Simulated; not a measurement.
# Electron bands of black arsenene monolayer in an electric field

Black arsenene monolayer, with a = 4.516 Å and b = 3.697 Å in the plane. A PBE calculation by the program (a plane-wave cutoff of 420 eV and 10 × 12 × 1 k-points). The field stands at right angles to the layer. Each panel has its zero at its own valence-band top.

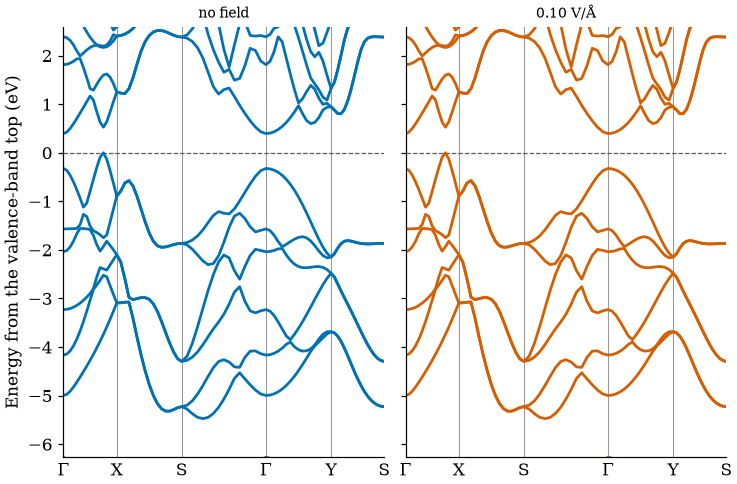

| field | gap on the path (eV) | smallest vertical gap (eV) | valence top | conduction bottom |
| --- | --- | --- | --- | --- |
| no field | 0.39 | 0.53 | between X and Γ (about 25 % of the way from X) | Γ |
| 0.10 V/Å | 0.39 | 0.53 | between X and Γ (about 25 % of the way from X) | Γ |

The gap on this path changes by less than 0.01 eV. Gaps from PBE tend to fall short of measured ones, often by a third or more. Spin–orbit coupling isn't included.

What the underlying runs cost (PBE-D3(BJ), As, 4 atoms, k-mesh 10×12×1, cutoff 420 eV), all on 2 threads of AMD EPYC 7R43 (Zen 3), shared host:

| run | wall time |
| --- | --- |
| SCF, bands and DOS | 1.9 min |
| SCF and bands | 71 s |
